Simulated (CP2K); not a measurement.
# BH2O (SMILES B[O]): UPBE0/TZV2P-MOLOPT-PBE0-GTH (core potential)

Aim: the vertical doublet–quartet gap of BH2O at UPBE0/TZV2P-MOLOPT-PBE0-GTH (core potential), from 2 runs. 

The results are computed with CP2K 2026.2.

1 further run of the same task is left out (set aside as unsound or not needed).

## Step 1: The system as given

BH2O has 4 atoms, charge 0, and is taken as a doublet. SMILES: `B[O]`. The shape is that of a PBE0-D4/def2-TZVP optimisation.

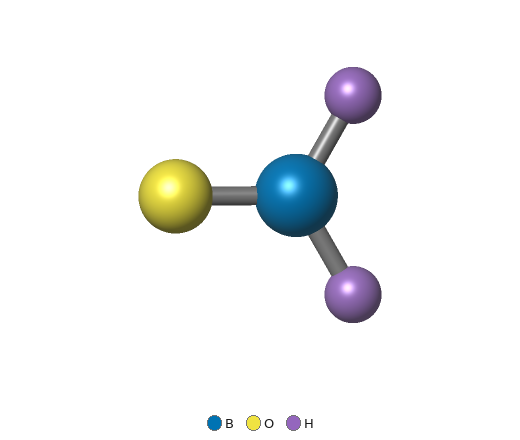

The structure, seen from a chosen angle (boron blue, oxygen yellow, hydrogen purple).

## Step 2: A single-point energy at UPBE0/TZV2P-MOLOPT-PBE0-GTH (core potential)

mol.inp

```
&GLOBAL
  PROJECT mol
  RUN_TYPE ENERGY
  PRINT_LEVEL MEDIUM
&END GLOBAL
&FORCE_EVAL
  METHOD QS
  &DFT
    BASIS_SET_FILE_NAME BASIS_MOLOPT_UZH
    BASIS_SET_FILE_NAME BASIS_ADMM_UZH
    POTENTIAL_FILE_NAME POTENTIAL_UZH
    MULTIPLICITY 2
    UNRESTRICTED_KOHN_SHAM T
    &QS
      METHOD GPW
      EPS_DEFAULT 1.0E-10
    &END QS
    &MGRID
      CUTOFF 400
      REL_CUTOFF 50
      NGRIDS 4
    &END MGRID
    # no periodic images
    &POISSON
      PERIODIC NONE
      POISSON_SOLVER MULTIPOLE
    &END POISSON
    # SCF settings
    &SCF
      SCF_GUESS ATOMIC
      EPS_SCF 1.0E-06
      MAX_SCF 40
      &OT
        MINIMIZER DIIS
        PRECONDITIONER FULL_ALL
      &END OT
      &OUTER_SCF
        EPS_SCF 1.0E-06
        MAX_SCF 8
      &END OUTER_SCF
    &END SCF
    # functional
    &XC
      &XC_FUNCTIONAL
        &PBE
          SCALE_X 0.75
          SCALE_C 1.0
        &END PBE
      &END XC_FUNCTIONAL
      # exact exchange
      &HF
        FRACTION 0.25
        &SCREENING
          EPS_SCHWARZ 1.0E-09
        &END SCREENING
        &MEMORY
          MAX_MEMORY 1050
        &END MEMORY
      &END HF
    &END XC
    &AUXILIARY_DENSITY_MATRIX_METHOD
      ADMM_TYPE ADMMS
      EXCH_CORRECTION_FUNC PBEX
    &END AUXILIARY_DENSITY_MATRIX_METHOD
    # extra output
    &PRINT
      &MOMENTS
        PERIODIC F
        REFERENCE COM
        MAX_MOMENT 1
      &END MOMENTS
      &MO_CUBES
        NLUMO 5
        NHOMO -1
        WRITE_CUBE F
      &END MO_CUBES
      &HIRSHFELD OFF
      &END HIRSHFELD
    &END PRINT
  &END DFT
  &SUBSYS
    &CELL
      ABC 9.1 8.5 8.5
      PERIODIC NONE
    &END CELL
    &COORD
      B     -0.001100    -0.010300    -0.015100
      O      1.025300    -0.340800     0.676900
      H     -1.052600    -0.587700     0.151600
      H      0.083900     0.878500    -0.833600
    &END COORD
    &TOPOLOGY
      &CENTER_COORDINATES
      &END CENTER_COORDINATES
    &END TOPOLOGY
    &KIND B
      BASIS_SET ORB TZV2P-MOLOPT-PBE0-GTH-q3
      BASIS_SET AUX_FIT admm-tzp-q3
      POTENTIAL GTH-PBE0-q3
    &END KIND
    &KIND O
      BASIS_SET ORB TZV2P-MOLOPT-PBE0-GTH-q6
      BASIS_SET AUX_FIT admm-tzp-q6
      POTENTIAL GTH-PBE0-q6
    &END KIND
    &KIND H
      BASIS_SET ORB TZV2P-MOLOPT-PBE0-GTH-q1
      BASIS_SET AUX_FIT admm-tzp-q1
      POTENTIAL GTH-PBE0-q1
    &END KIND
  &END SUBSYS
&END FORCE_EVAL
```

Command:

```bash
$ OMP_NUM_THREADS=1 cp2k.psmp mol.inp > mol.out
```

What it wrote (excerpt; [...] marks lines left out):

```text
CP2K| version string:                                       CP2K version 2026.2
[...]
 GLOBAL| Method name                                                        CP2K
[...]
 GLOBAL| Run type                                                         ENERGY
[...]
 DFT| Spin unrestricted (spin-polarized) Kohn-Sham calculation               UKS
 DFT| Multiplicity                                                             2
[...]
 DFT| Charge                                                                   0
[...]
 FUNCTIONAL| PBE:
 QS| Method:                                                                 GPW
[...]
 QS| Density cutoff [a.u.]:                                                200.0
[...]
 QS| Relative density cutoff [a.u.]:                                        25.0
[...]
                             - Atoms:                                          4
[...]
                             - Spherical basis functions:                     86
[...]
 Number of electrons:                                                          6
[...]
     1 OT DIIS     0.15E+00    4.8     0.07217142       -19.0483741878 -1.90E+01
[...]
    25 OT DIIS     0.15E+00    4.1     0.00000074       -19.9797646171 -6.90E-10
  *** SCF run converged in    25 steps ***
[...]
  Overlap energy of the core charge distribution:               0.00000289317074
  Self energy of the core charge distribution:                -50.30729397284752
  Core Hamiltonian energy:                                     14.68710203685711
  Hartree energy:                                              20.82218308785666
  Exchange-correlation energy:                                 -3.98714251411396
  Hartree-Fock Exchange energy:                                -1.19461614806029
  Total energy:                                               -19.97976461713726
[...]
                     Mulliken Population Analysis
 #  Atom  Element  Kind  Atomic population (alpha,beta) Net charge  Spin moment
       1     B        1         1.380702     1.490857     0.128441    -0.110155
       2     O        2         3.482697     2.662198    -0.144895     0.820499
       3     H        3         0.568220     0.423433     0.008347     0.144787
       4     H        3         0.568382     0.423512     0.008106     0.144870
 # Total charge and spin        6.000000     5.000000    -0.000000     1.000000
[...]
  Dipole moment [Debye]
    X= -0.1171821E+01 Y=  0.3780707E+00 Z= -0.7924204E+00  Total=      1.4642516
[...]
 WARNING : did not converge in ot_eigensolver
 number of iterations          299  exceeded maximum
 current gradient / target gradient   2.4775359437632415E-003  /    1.0000000000000001E-005
[...]
 WARNING : did not converge in ot_eigensolver
 number of iterations          299  exceeded maximum
 current gradient / target gradient   2.9487213611730603E-003  /    1.0000000000000001E-005
[...]
 HOMO - LUMO gap [eV] :    6.176781
 ENERGY| Total FORCE_EVAL ( QS ) energy [hartree]            -19.979764617137256
[...]
```

It took 1.8 min on 1 thread of Arm Neoverse V1, shared host; peak memory 0.94 GiB.

## Step 3: The quartet at the same level

Changes to mol.inp since step 2:

```diff
@@ -5,4 +5,5 @@
 &END GLOBAL
+
 &FORCE_EVAL
-  METHOD QS
+  METHOD QUICKSTEP
   &DFT
@@ -11,4 +12,6 @@
     POTENTIAL_FILE_NAME POTENTIAL_UZH
-    MULTIPLICITY 2
-    UNRESTRICTED_KOHN_SHAM T
+    CHARGE 0
+    MULTIPLICITY 4
+    UKS T
+    # Quickstep
     &QS
@@ -17,2 +20,3 @@
     &END QS
+    # real-space grids
     &MGRID
@@ -22,3 +26,3 @@
     &END MGRID
-    # no periodic images
+    # isolated system
     &POISSON
@@ -27,3 +31,2 @@
     &END POISSON
-    # SCF settings
     &SCF
@@ -31,4 +34,4 @@
       EPS_SCF 1.0E-06
-      MAX_SCF 40
-      &OT
+      MAX_SCF 50
+      &OT ON
         MINIMIZER DIIS
@@ -49,3 +52,2 @@
       &END XC_FUNCTIONAL
-      # exact exchange
       &HF
@@ -54,3 +56,7 @@
           EPS_SCHWARZ 1.0E-09
+          SCREEN_ON_INITIAL_P F
         &END SCREENING
+        &INTERACTION_POTENTIAL
+          POTENTIAL_TYPE COULOMB
+        &END INTERACTION_POTENTIAL
         &MEMORY
@@ -64,3 +70,2 @@
     &END AUXILIARY_DENSITY_MATRIX_METHOD
-    # extra output
     &PRINT
@@ -72,3 +77,3 @@
       &MO_CUBES
-        NLUMO 5
+        NLUMO 1
         NHOMO -1
@@ -81,4 +86,5 @@
   &SUBSYS
+    # box in angstrom
     &CELL
-      ABC 9.1 8.5 8.5
+      ABC [angstrom] 9.1 8.5 8.5
       PERIODIC NONE
```

Command:

```bash
$ OMP_NUM_THREADS=1 cp2k.psmp -i mol.inp -o mol.out
```

What it wrote (excerpt; [...] marks lines left out):

```text
CP2K| version string:                                       CP2K version 2026.2
[...]
 GLOBAL| Method name                                                        CP2K
[...]
 GLOBAL| Run type                                                         ENERGY
[...]
 DFT| Spin unrestricted (spin-polarized) Kohn-Sham calculation               UKS
 DFT| Multiplicity                                                             4
[...]
 DFT| Charge                                                                   0
[...]
 FUNCTIONAL| PBE:
 QS| Method:                                                                 GPW
[...]
 QS| Density cutoff [a.u.]:                                                200.0
[...]
 QS| Relative density cutoff [a.u.]:                                        25.0
[...]
                             - Atoms:                                          4
[...]
                             - Spherical basis functions:                     86
[...]
 Number of electrons:                                                          7
[...]
     1 OT DIIS     0.15E+00    4.8     0.07563351       -18.6013562208 -1.86E+01
[...]
    27 OT DIIS     0.15E+00    4.2     0.00000094       -19.7416191920 -5.23E-10
  *** SCF run converged in    27 steps ***
[...]
  Overlap energy of the core charge distribution:               0.00000289317074
  Self energy of the core charge distribution:                -50.30729397284752
  Core Hamiltonian energy:                                     14.87073977985959
  Hartree energy:                                              20.85865863956756
  Exchange-correlation energy:                                 -3.96680387120604
  Hartree-Fock Exchange energy:                                -1.19692266059046
  Total energy:                                               -19.74161919204612
[...]
  Dipole moment [Debye]
    X=  0.3250187E+00 Y= -0.1052228E+00 Z=  0.2222772E+00  Total=      0.4075735
[...]
 WARNING : did not converge in ot_eigensolver
 number of iterations          299  exceeded maximum
 current gradient / target gradient   7.8404187019491935E-004  /    1.0000000000000001E-005
[...]
 HOMO - LUMO gap [eV] :    4.793232
 ENERGY| Total FORCE_EVAL ( QS ) energy [hartree]            -19.741619192046116
[...]
```

Run time: 2 min. Hardware: 1 thread of Arm Neoverse V1, shared host; peak memory 0.94 GiB.

## Step 4: Outcome

Level: UPBE0/TZV2P-MOLOPT-PBE0-GTH (core potential).

| quantity | value |
| --- | --- |
| doublet: total energy | -19.97976 Eh |
| doublet: dipole moment | 1.46 D |
| doublet: HOMO energy (highest over α and β) | -9.31 eV |
| doublet: LUMO energy (lowest over α and β) | -4.35 eV |
| doublet: ⟨S²⟩ | 0.759 |
| quartet: total energy | -19.74162 Eh |
| quartet: dipole moment | 0.41 D |
| quartet: HOMO energy (highest over α and β) | -4.02 eV |
| quartet: ⟨S²⟩ | 3.759 |
| vertical energy of the quartet above the doublet | 6.480 eV |

**Reading.** At this shape the quartet lies 6.48 eV (149 kcal/mol) above the doublet.
